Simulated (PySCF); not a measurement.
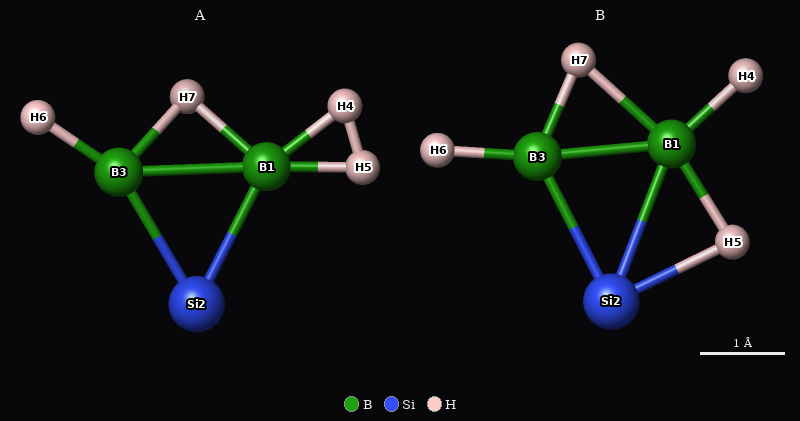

Two geometries of B2SiH4, drawn at one scale. One is the start of a relaxation, the other its converged end. Style: ball-and-stick. Shown face on.

These are results of RKS PBE-D4/def2-SVP, density fitting in PySCF, not measurements. 

Which of the two is the end point?

Answer. Structure B is the relaxed one. The energy falls by 79.0 kcal/mol in 26 geometry steps. The atom that moves furthest after the best rigid fit is H5 (0.97 Å). Largest moves by element: H 0.97 Å, B 0.30 Å, Si 0.25 Å. Some distances before and after: H4–H5 0.770 → 2.001 Å, Si2–H5 2.576 → 1.618 Å, B1–H5 1.150 → 1.382 Å, B1–H7 1.322 → 1.500 Å. Among the angles between lasting bonds that change: Si2–B1–H5 116.4° → 52.8°, H4–B1–H5 38.4° → 100.8°, B3–B1–H5 175.5° → 116.5°.

Cost: the PySCF run behind this (7 atoms in its input) took 1.8 min on 2 threads of Arm Neoverse V1. The host was shared with other jobs.
